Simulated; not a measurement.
**EuSe (charge +1): single-point calculation (part 1 of 2)**

The run: single-point calculation of EuSe (defect cell, 16 atoms in the cell, total charge +1). Method and program: DFT PBE+U, scalar-relativistic, plane waves, PAW, Ueff = 6 eV on Eu f, spin-polarised.

It belongs to a series of runs on one base structure; here: charge +1, started evenly, atoms held. Figures and captions count atoms from 1; the log counts them from 0 in places.

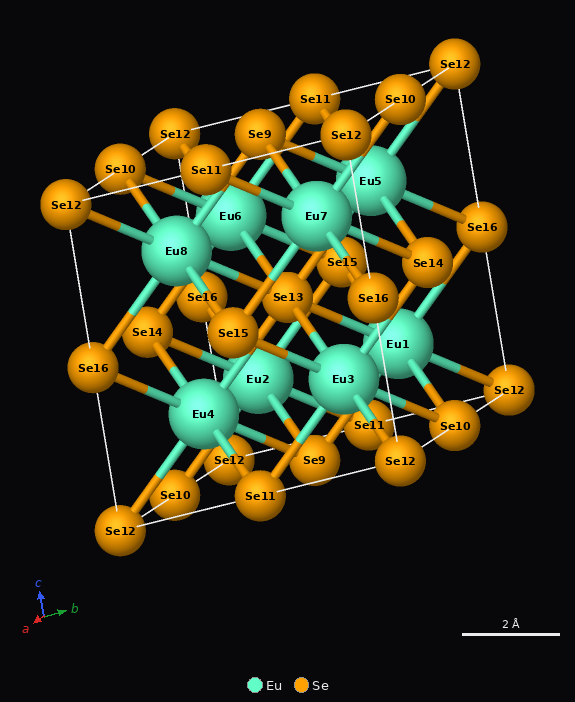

**Figure 1.** The input geometry (ball-and-stick view of the cell of the calculation, seen slightly off an axis; atoms are numbered from 1 in the order of the input). An atom can appear more than once, as a periodic image.

Input file
```yaml
crystal:
  lattice:
    - [0.0, 6.226558276, -6.226558276]
    - [6.226558276, 6.226558276, 0.0]
    - [6.226558276, 0.0, -6.226558276]
  atoms:
    - { symbol: Eu, position: [0.25, 0.75, 0.25], spin: 7.715 }
    - { symbol: Eu, position: [0.25, 0.25, 0.25], spin: 7.715 }
    - { symbol: Eu, position: [0.75, 0.75, 0.25], spin: 7.715 }
    - { symbol: Eu, position: [0.75, 0.25, 0.25], spin: 7.715 }
    - { symbol: Eu, position: [0.25, 0.75, 0.75], spin: 7.715 }
    - { symbol: Eu, position: [0.25, 0.25, 0.75], spin: 7.715 }
    - { symbol: Eu, position: [0.75, 0.75, 0.75], spin: 7.715 }
    - { symbol: Eu, position: [0.75, 0.25, 0.75], spin: 7.715 }
    - { symbol: Se, position: [0.5, 0.5, 0.0] }
    - { symbol: Se, position: [0.5, 0.0, 0.0] }
    - { symbol: Se, position: [1.0, 0.5, 0.0] }
    - { symbol: Se, position: [1.0, 0.0, 0.0] }
    - { symbol: Se, position: [0.5, 0.5, 0.5] }
    - { symbol: Se, position: [0.5, 0.0, 0.5] }
    - { symbol: Se, position: [1.0, 0.5, 0.5] }
    - { symbol: Se, position: [1.0, 0.0, 0.5] }
total_charge: 1
basis:
  ecutwfc: 420
  xc_grid: 2
kpoints:
  mp_grid: { grid: [2, 2, 2], shift: [0.0, 0.0, 0.0] }
hamiltonian:
  xc: pbe
  hubbard: { sites: [{ species: Eu, l: f, u_eff: 6.0 }] }
scf:
  occupations: { method: gaussian, width: 0.02 }
  lower_state_search: "off"
output:
  forces: true
  stress: false
  eigenvalues: true
  populations: true
  write_density: true
  write_potential: true
  elf: true
  volumetric_format: npy
magnetization:
  spin_polarized: true
```

Hardware: 8 threads of Arm Neoverse V2, 24 GiB of memory available, shared host.

Launched with:
```bash
dft run input.yaml --threads 8 --pin off --max-ram 14336MiB --backend cpu --events-out ev --progress --plain --runs-dir out
```

Output
```
Eu: projections on atomic orbitals take those of the free atom [Kr 4d10] 4f7 5s2 5p6 5d0 6s2, of charge +0.00 (hamiltonian.pseudopotentials.projection_atoms); the dataset's partial waves leave at most 1.0e-3 of an orbital's norm unspanned inside its sphere
Se: projections on atomic orbitals take those of the free atom [Ar] 3d10 4s2 4p4, of charge +0.00 (hamiltonian.pseudopotentials.projection_atoms); the dataset's partial waves leave at most 2.3e-6 of an orbital's norm unspanned inside its sphere
Engine: dft, aarch64-unknown-linux-gnu
Pseudopotentials: kind: paw
Pseudopotential: Eu, paw, valence charge 17, recommended cutoff 420 eV (normal), Eu.paw
Pseudopotential: Se, paw, valence charge 16, recommended cutoff 420 eV (normal), Se.paw
Functional definition: PBE
  parameter kappa = 0.804
  parameter beta = 0.06672455060314922
  exchange = pbe_x(kappa = kappa, mu = beta*pi^2/3)
  correlation = pbe_c(beta = beta)
Crystal: 16 atoms, lattice volume = 482.808 Å³
Basis set: ecut = 420 eV, 9409 PW (Γ), exchange–correlation on 120×120×120 points (8 copies of the dense FFT grid, shifted against one another)
Bands: 195, of which v1, the nominal top of the filled ones, is band 132 counted from 1 (131 counted from 0)
Symmetry: 384 space group operations
Space group: Fm-3m (ITA 225), of the structure as read, at distance tolerance 7.8e-5 Å
Magnetic group: BNS 225.116 (UNI 1618), of the structure as read, at distance tolerance 7.8e-5 Å
k-points: 3 of 8
Non-local potential: Eu, projectors of the file, l = 0: 3, l = 1: 2, l = 2: 2, l = 3: 3
Non-local potential: Se, projectors of the file, l = 0: 2, l = 1: 2, l = 2: 3, l = 3: 1
PAW form: soft (Blöchl's): semilocal exchange-correlation on the pseudo side does not see the compensation charge
PAW one-centre angular grid: Eu, 590 points (default); XC on 64 Gauss nodes
PAW one-centre angular grid: Se, 590 points (default); XC on 64 Gauss nodes
Initial density: superposition of atomic densities (chi_scale 0.1, normalization cell)
Starting moments: Σ|m| = 61.72 μB on 8 of 16 sites
Initial wavefunctions: pseudopotential atomic-orbital guess
Functional: x = pbe(κ = 0.804, μ = 0.2195149727645171), c = pbe(β = 0.06672455060314922)
SCF iter   1: F=—  HF=-113911.024830 eV  |F-HF|=—  |Δ(HF+E_count)|=         —  Δρ=2.54e-1 (↑2.54e-1 ↓1.83e-1)  dr2=2.82e1  dr2_m=2.10e2  M=56.250 μB ∫|m|=58.416 μB  β_m=1.00  ethr=3.10e-3  ⟨swp⟩=6.2  Hψ=4025  notcnv=0  defer=2
preconditioner: auto → Resta (q_TF=auto, 2.466 Å⁻¹)  ε∞=3.7  [insulator: Δε(μ)=0.285 eV  Ē_g=13.271 eV  σ=0.020 eV  W_gap=0.83  n_scr=112 (ndim 8)  ℏωp=21.8 eV  f_vac=0.000  D(μ)=26.50/eV (n_scr^D=258)  ε∞_Penn≈3.7]
spin=Collinear: Resta preconditioning applied to the charge; magnetization (m = ρ↑ − ρ↓) channel mixes plain (no charge-response kernel on spin).
SCF iter   2: F=—  HF=-113867.124436 eV  |F-HF|=—  |Δ(HF+E_count)|=    4.39e1  Δρ=4.91e-2 (↑4.91e-2 ↓1.91e-2)  dr2=7.52e0  dr2_m=4.53e0  M=55.728 μB ∫|m|=57.418 μB  β_m=1.00  ethr=3.10e-3  ⟨swp⟩=3.8  Hψ=2576  notcnv=0  defer=175
SCF iter   3: F=—  HF=-113881.198715 eV  |F-HF|=—  |Δ(HF+E_count)|=    1.41e1  Δρ=7.67e-3 (↑7.67e-3 ↓5.76e-3)  dr2=1.04e0  dr2_m=3.45e-2  M=55.000 μB ∫|m|=57.081 μB  β_m=1.00  ethr=2.86e-3  ⟨swp⟩=4.3  Hψ=2705  notcnv=0  defer=173
SCF iter   4: F=—  HF=-113903.873974 eV  |F-HF|=—  |Δ(HF+E_count)|=    2.27e1  Δρ=4.33e-3 (↑4.32e-3 ↓4.33e-3)  dr2=3.45e-1  dr2_m=1.09e-2  M=55.000 μB ∫|m|=57.363 μB  β_m=1.00  ethr=3.96e-4  ⟨swp⟩=3.3  Hψ=2122  notcnv=0  defer=173
SCF iter   5: F=—  HF=-113914.989841 eV  |F-HF|=—  |Δ(HF+E_count)|=    1.11e1  Δρ=3.58e-3 (↑1.93e-3 ↓3.58e-3)  dr2=1.09e-1  dr2_m=1.20e-2  M=55.000 μB ∫|m|=57.233 μB  β_m=1.00  ethr=1.31e-4  ⟨swp⟩=5.0  Hψ=2165  notcnv=0  defer=175
SCF iter   6: F=—  HF=-113919.622284 eV  |F-HF|=—  |Δ(HF+E_count)|=    4.63e0  Δρ=8.98e-3 (↑8.98e-3 ↓1.01e-3)  dr2=2.87e-1  dr2_m=1.04e-1  M=55.000 μB ∫|m|=56.914 μB  β_m=0.30  ethr=4.14e-5  ⟨swp⟩=8.5  Hψ=3793  notcnv=0  defer=179
SCF iter   7: F=—  HF=-113921.912456 eV  |F-HF|=—  |Δ(HF+E_count)|=    2.29e0  Δρ=2.11e-3 (↑9.13e-4 ↓2.11e-3)  dr2=4.19e-3  dr2_m=9.62e-3  M=55.000 μB ∫|m|=57.096 μB  β_m=1.00  ethr=4.14e-5  ⟨swp⟩=5.5  Hψ=2182  notcnv=0  defer=179
SCF iter   8: F=—  HF=-113923.089069 eV  |F-HF|=—  |Δ(HF+E_count)|=    1.18e0  Δρ=8.37e-4 (↑7.48e-4 ↓8.37e-4)  dr2=9.18e-4  dr2_m=2.47e-3  M=55.000 μB ∫|m|=57.055 μB  β_m=0.30  ethr=1.59e-6  ⟨swp⟩=4.8  Hψ=2967  notcnv=0  defer=178
SCF iter   9: F=—  HF=-113923.571102 eV  |F-HF|=—  |Δ(HF+E_count)|=   4.82e-1  Δρ=9.25e-4 (↑7.11e-4 ↓9.25e-4)  dr2=2.71e-4  dr2_m=2.88e-3  M=55.000 μB ∫|m|=57.052 μB  β_m=1.00  ethr=3.49e-7  ⟨swp⟩=3.7  Hψ=2421  notcnv=0  defer=180
SCF iter  10: F=—  HF=-113923.812809 eV  |F-HF|=—  |Δ(HF+E_count)|=   2.42e-1  Δρ=3.46e-4 (↑2.17e-4 ↓3.46e-4)  dr2=7.81e-4  dr2_m=1.38e-4  M=55.000 μB ∫|m|=57.060 μB  β_m=0.30  ethr=1.03e-7  ⟨swp⟩=3.5  Hψ=2282  notcnv=0  defer=178
Mixer restart at iter 10: flushing history
spin-set hold released at iteration 10 (settled: charge residual and site-moment steps within their bounds): the magnetisation degrees of freedom join the quasi-Newton model from the next iteration; the mixer history was flushed
SCF iter  11: F=—  HF=-113923.915136 eV  |F-HF|=—  |Δ(HF+E_count)|=   1.02e-1  Δρ=3.99e-4 (↑1.88e-4 ↓3.99e-4)  dr2=3.17e-4  dr2_m=3.32e-4  M=55.000 μB ∫|m|=57.054 μB  β_m=0.64  ethr=1.03e-7  ⟨swp⟩=4.7  Hψ=2183  notcnv=0  defer=175
SCF iter  12: F=—  HF=-113924.018936 eV  |F-HF|=—  |Δ(HF+E_count)|=   1.04e-1  Δρ=2.85e-4 (↑2.85e-4 ↓2.09e-4)  dr2=2.28e-5  dr2_m=2.70e-4  M=55.000 μB ∫|m|=57.041 μB  β_m=0.82  ethr=1.03e-7  ⟨swp⟩=4.0  Hψ=2389  notcnv=0  defer=176
SCF iter  13: F=—  HF=-113924.018476 eV  |F-HF|=—  |Δ(HF+E_count)|=   4.59e-4  Δρ=4.14e-5 (↑2.40e-5 ↓4.14e-5)  dr2=1.44e-6  dr2_m=4.62e-6  M=55.000 μB ∫|m|=57.042 μB  β_m=0.90  ethr=8.68e-9  ⟨swp⟩=2.0  Hψ=1905  notcnv=0  defer=176
SCF iter  14: F=—  HF=-113924.018485 eV  |F-HF|=—  |Δ(HF+E_count)|=   8.74e-6  Δρ=4.98e-5 (↑4.98e-5 ↓4.89e-6)  dr2=1.03e-5  dr2_m=2.65e-6  M=55.000 μB ∫|m|=57.041 μB  β_m=0.90  ethr=5.46e-10  ⟨swp⟩=3.2  Hψ=2565  notcnv=0  defer=176
SCF iter  15: F=—  HF=-113924.018479 eV  |F-HF|=—  |Δ(HF+E_count)|=   6.67e-6  Δρ=1.03e-5 (↑1.03e-5 ↓2.62e-6)  dr2=6.84e-7  dr2_m=9.22e-8  M=55.000 μB ∫|m|=57.042 μB  β_m=0.69  ethr=5.46e-10  ⟨swp⟩=2.3  Hψ=1901  notcnv=0  defer=176
SCF iter  16: F=-113924.018478 eV  HF=-113924.018478 eV  |F-HF|=9.68e-9  |Δ(HF+E_count)|=   2.95e-7  Δρ=1.37e-6 (↑9.06e-7 ↓1.37e-6)  dr2=1.00e-8  dr2_m=2.08e-9  M=55.000 μB ∫|m|=57.042 μB  ethr=3.80e-11  ⟨swp⟩=17.8  Hψ=9682  notcnv=0
SCF 1 converged in 16 iterations: F = -113924.018478 eV  dr2 = 1.00e-8
  greatest PAW one-centre occupation: 1.000 electrons in one spin orbital (limit 2), on the Se atom at site 15 (counted from 0), in its partial waves of l = 2
```

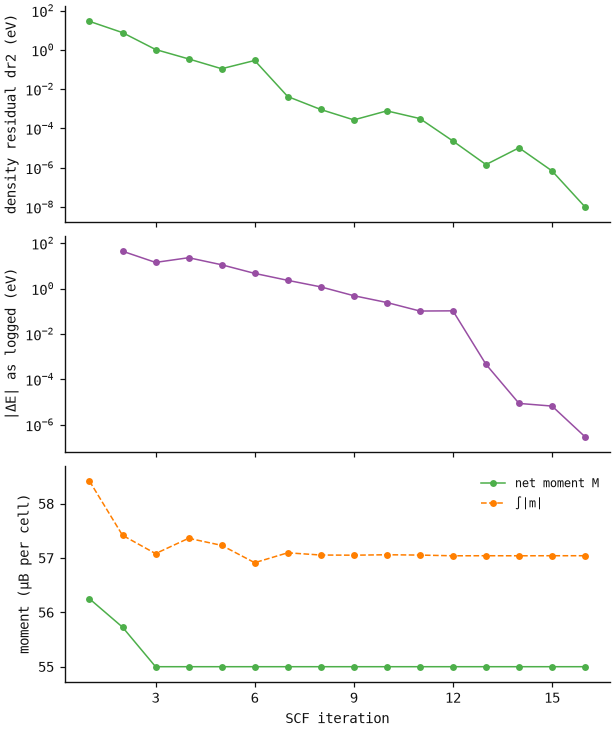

**Figure 2.** Convergence of the self-consistent field: density residual dr2, size of the energy change and magnetic moment against the SCF iteration. The residual falls unevenly and jumps up by a factor of two or more 3 times on the way down. The net moment goes from 56.2 to 55.0 μB per cell.

```
SCF converged after 16 iterations
Magnetization: 55.0000 μB (159.0000 up, 104.0000 down)
Absolute magnetization: 56.9910 μB (∫|ρ↑−ρ↓|, with the PAW one-centre terms)
Spin contamination: 0.5968 ħ² per cell (⟨S²⟩ above its minimum at these occupations)
Per-site moments (μB) at R_I (Å): [(6.854996426539606, 1.2842276444249998), (6.854996426539606, 1.2842276444249998), (6.854996426539606, 1.2842276444249998), (6.854996426539606, 1.2842276444249998), (6.854996426539606, 1.2842276444249998), (6.854996426539606, 1.2842276444249998), (6.854996426539606, 1.2842276444249998), (6.854996426539606, 1.2842276444249998), (-0.12007749540399239, 1.2842276444249998), (-0.12007749540399239, 1.2842276444249998), (-0.12007749540399239, 1.2842276444249998), (-0.12007749540399239, 1.2842276444249998), (-0.12007749540399239, 1.2842276444249998), (-0.12007749540399239, 1.2842276444249998), (-0.12007749540399239, 1.2842276444249998), (-0.12007749540399239, 1.2842276444249998)]
Free energy (F): -113924.018478 eV
Harris-Foulkes:  -113924.018478 eV  (|F-HF|=9.68e-9)
Internal energy: -113924.010201 eV  (E = F + TS)
E sigma→0 (E₀):  -113924.014339 eV
Entropy (-TS):   -0.008278 eV (-0.517 meV/atom)
Fermi energy:    8.488764 eV
--- Per-component energies (eV) ---
  E_band       = -3175.335876
  E_kinetic    = 3745.333507
  E_local      = -35580.113744  (includes V_loc(G=0)·N_el)
  E_nonlocal   = -940.177706
  E_hartree    = 16109.298840
  E_xc         = -2245.855915
  E_vxc        = -2401.212680  (∫ρ·V_xc dr)
  E_hubbard    = 1.750381  (on-site DFT+U / exact-exchange correction)
  E_vhub       = -163.281895  (the Hubbard potential's part of the band-sum identity)
  E_paw        = -66415.820156  (= ΣΔE_a)
  E_vpaw       = -54.472669  (= ΣTr[D̂ρ^β])
  E_aug_tail   = -0.004847  (compensation charges beyond the density's cutoff)
  E_ewald      = -28598.420562
  E_smearing   = -0.008278  (= −TS)
  E_closure    = -0.000000  (closes the sum)
  E_deformation_potential = 15.855520  (in the stress; not in F)
  Σ components = -113924.018478   (vs F -113924.018478, Δ=0.00e0)
--- Forces (eV/Å), atoms counted from 1 ---
  atom   1  Eu     0.00000000    -0.00000000    -0.00000000
  atom   2  Eu     0.00000000     0.00000000    -0.00000000
  atom   3  Eu     0.00000000     0.00000000     0.00000000
  atom   4  Eu     0.00000000     0.00000000     0.00000000
  atom   5  Eu     0.00000000     0.00000000    -0.00000000
  atom   6  Eu     0.00000000     0.00000000     0.00000000
  atom   7  Eu     0.00000000     0.00000000    -0.00000000
  atom   8  Eu     0.00000000     0.00000000     0.00000000
  atom   9  Se    -0.00000000    -0.00000000     0.00000000
  atom  10  Se    -0.00000000    -0.00000000     0.00000000
  atom  11  Se    -0.00000000    -0.00000000     0.00000000
  atom  12  Se    -0.00000000     0.00000000     0.00000000
  atom  13  Se    -0.00000000    -0.00000000     0.00000000
  atom  14  Se    -0.00000000    -0.00000000     0.00000000
  atom  15  Se    -0.00000000    -0.00000000     0.00000000
  atom  16  Se    -0.00000000     0.00000000    -0.00000000
  max |Σ_I F_I| component: 4.70e-26 eV/Å
--- Band table (eV; the first three rows and the last of 6) ---
  k-point 0 ↑: bands = ["-37.4961", "-37.4961", "-37.4961", "-37.4960", "-37.4960", "-37.4960", "-37.4960", "-37.4960", "-37.4960", "-37.4960", "-37.4960", "-37.4959", "-37.4959", "-37.4959", "-37.4959", "-37.4959", "-37.4913", "-37.4913", "-37.4913", "-37.4913", "-37.4913", "-37.4913", "-37.4913", "-37.4913", "-37.4913", "-37.4913", "-37.4912", "-37.4912", "-37.4912", "-37.4912", "-37.4912", "-37.4912", "-37.4912", "-37.4912", "-37.4912", "-37.4912", "-37.4912", "-37.4912", "-37.4912", "-37.4912",
      "-30.8649", "-30.8579", "-30.8579", "-30.8579", "-30.8579", "-30.8554", "-30.8554", "-30.8554", "-9.8819", "-9.8819", "-9.8819", "-9.8819", "-9.8116", "-9.8116", "-9.8116", "-9.7216", "-9.7216", "-9.7216", "-9.7216", "-9.7216", "-9.7216", "-9.6747", "-9.6747", "-9.6747", "-9.6747", "-9.6747", "-9.6747", "-9.6747", "-9.6747", "-9.6604", "-9.6604", "-9.6604", "-3.1020", "-2.7603", "-2.7603", "-2.7603", "-2.4711", "-2.4711", "-2.4711", "-2.4711",
      "5.3935", "5.3935", "5.3935", "5.3935", "6.5754", "6.5754", "6.5754", "6.9511", "6.9511", "6.9511", "6.9511", "6.9511", "6.9511", "6.9681", "6.9681", "6.9681", "6.9681", "6.9681", "6.9681", "6.9681", "6.9681", "7.0304", "7.0304", "7.0304", "7.4433", "7.4807", "7.4807", "7.4807", "7.4807", "7.4807", "7.4807", "7.4807", "7.4807", "7.4920", "7.4920", "7.4920", "7.4920", "7.5016", "7.5016", "7.5016",
      "7.5620", "7.5620", "7.5620", "7.5789", "7.5789", "7.5789", "7.5789", "7.5789", "7.5789", "7.5842", "7.5842", "7.5842", "7.5884", "7.5884", "7.5884", "7.5884", "7.6027", "7.6027", "7.6027", "7.6292", "7.6292", "7.6292", "7.6292", "7.6292", "7.6292", "7.6292", "7.6292", "7.6449", "7.6449", "7.6449", "7.6449", "8.3946", "8.3946", "8.3946", "8.3946", "8.3946", "8.3946", "8.9646", "8.9646", "8.9646",
      "9.9347", "9.9347", "9.9347", "10.9856", "11.6334", "11.6334", "11.6334", "12.3849", "12.3849", "13.1304", "13.1304", "13.1304", "13.1304", "13.1486", "13.1486", "13.1486", "13.3928", "13.3928", "13.3928", "13.6540", "13.6540", "13.6540", "13.6540", "13.8647", "13.8647", "13.8647", "13.8647", "13.8647", "13.8647", "13.8647", "13.8647", "14.5244", "14.5244", "14.5244", "14.7462"]
```

Run time: the PBE+U single point behind this (16 atoms in its input) took 13 s (wall time) on 8 threads of Arm Neoverse V2. The machine was shared, so the time is rough. The program was a development build.
